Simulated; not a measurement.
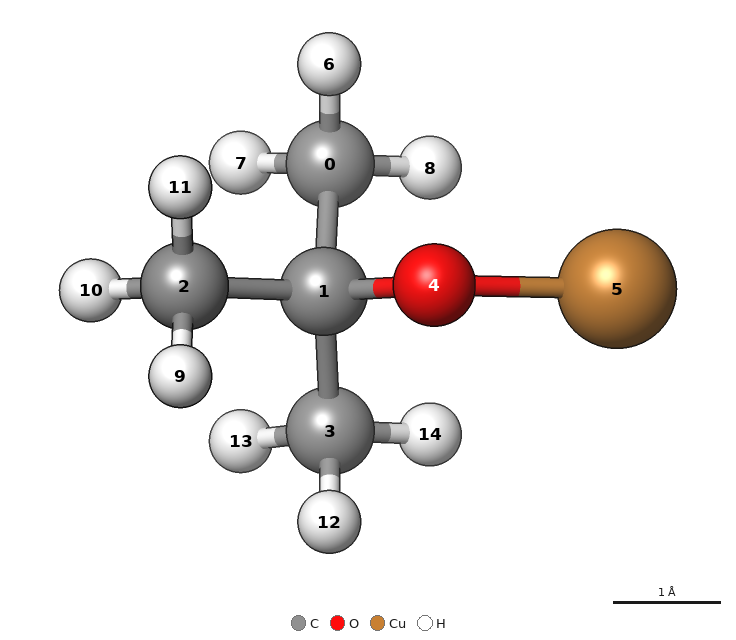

The picture shows the input geometry. Atoms are numbered from 0, in the order of the input.

The calculation was set up as follows.

```yaml
crystal:
  periodic: [false, false, false]
  atoms:
    - {symbol: C, position_ang: [-0.479295, -0.597002, 1.207171]}
    - {symbol: C, position_ang: [0.123129, 0.195742, 0.050099]}
    - {symbol: C, position_ang: [1.452909, -0.434920, -0.367193]}
    - {symbol: C, position_ang: [-0.839093, 0.194011, -1.134930]}
    - {symbol: O, position_ang: [0.424519, 1.502917, 0.445266]}
    - {symbol: Cu, position_ang: [-0.898780, 2.580619, 1.012134]}
    - {symbol: H, position_ang: [0.193122, -0.567821, 2.067299]}
    - {symbol: H, position_ang: [-0.664797, -1.641843, 0.941528]}
    - {symbol: H, position_ang: [-1.434934, -0.148811, 1.505704]}
    - {symbol: H, position_ang: [1.893607, 0.139705, -1.184089]}
    - {symbol: H, position_ang: [1.318652, -1.468926, -0.695697]}
    - {symbol: H, position_ang: [2.148424, -0.420192, 0.474094]}
    - {symbol: H, position_ang: [-0.424199, 0.789398, -1.951134]}
    - {symbol: H, position_ang: [-1.040426, -0.815952, -1.503859]}
    - {symbol: H, position_ang: [-1.794840, 0.642375, -0.836994]}
basis:
  gaussian: {orbitals: "6-31G*"}
hamiltonian: {xc: {name: r2SCAN}, dispersion: d3bjatm}
md: {timestep: 0.5 fs, n_steps: 20, ensemble: nve, temperature: 500, initial_velocities: maxwell_boltzmann, seed: 661}
```

Command:

```sh
dft run in.yaml --threads 2 --pin off --events-out ev --progress --plain --max-ram 22528MiB --backend cpu
```

Output (its end):

```
mean field -50969.20193128 eV, -1873.0836228086 hartree, gradient 1.1e-5 eV, S^2 0.000000; 4 other end points of the search recorded, 0 dependent functions left out
the calculation of the forces begins
reference -50969.20194376 eV, -1873.0836232674 hartree; 35, 35 occupied and 94, 94 virtual orbitals, 1565 factors
md step    20: t =    10.00 fs  T =   362.0 K  F+E_penalty+E_count = -50969.30551715 eV  E_kin = 0.608290 eV  conserved = -50968.69722680 eV  (113 SCF iters)
Total energy: -50969.30552963 eV, -1873.0874299778 hartree
Atom 0 at    -0.481049    -0.582836     1.225632 Å, force     1.165737    -0.060107     0.674227 eV/Å
Atom 1 at     0.101928     0.163558     0.041913 Å, force     0.824225    -0.000083     0.474685 eV/Å
Atom 2 at     1.481018    -0.451943    -0.354433 Å, force    -1.615152    -0.098126    -0.170005 eV/Å
Atom 3 at    -0.837436     0.252797    -1.124283 Å, force    -1.264418    -0.765948     0.970831 eV/Å
Atom 4 at     0.395012     1.492268     0.399094 Å, force    -0.713794     1.752036     1.107263 eV/Å
Atom 5 at    -0.896255     2.571474     1.012162 Å, force     1.337350    -1.761804    -0.861863 eV/Å
Atom 6 at     0.156320    -0.373424     2.129648 Å, force    -0.565938    -0.185108    -0.663075 eV/Å
Atom 7 at    -0.490245    -1.667671     1.062404 Å, force    -0.277980    -0.009488     0.019478 eV/Å
Atom 8 at    -1.471824    -0.190728     1.387198 Å, force    -0.727369     0.102533     0.372305 eV/Å
Atom 9 at     1.859183     0.100452    -1.181748 Å, force     0.542085     0.594919    -0.863457 eV/Å
Atom 10 at     1.404927    -1.499756    -0.649280 Å, force    -0.167776    -0.199743     0.024216 eV/Å
Atom 11 at     2.150023    -0.358740     0.463236 Å, force     0.794932     0.089419     0.974447 eV/Å
Atom 12 at    -0.356202     0.941938    -1.764147 Å, force     0.327322     0.596611    -1.490604 eV/Å
Atom 13 at    -1.062932    -0.734563    -1.558406 Å, force    -0.076945     0.326789    -0.257856 eV/Å
Atom 14 at    -1.766660     0.753047    -0.742307 Å, force     0.417722    -0.381899    -0.310592 eV/Å
Dipole moment:    -0.374091     0.213665     0.156048 e Å
```

The run converged.

The calculation behind this (15 atoms in its input) took 2.3 min (wall time) on 2 threads of AMD EPYC 7R13. The host was shared with other jobs. The program was a development build.
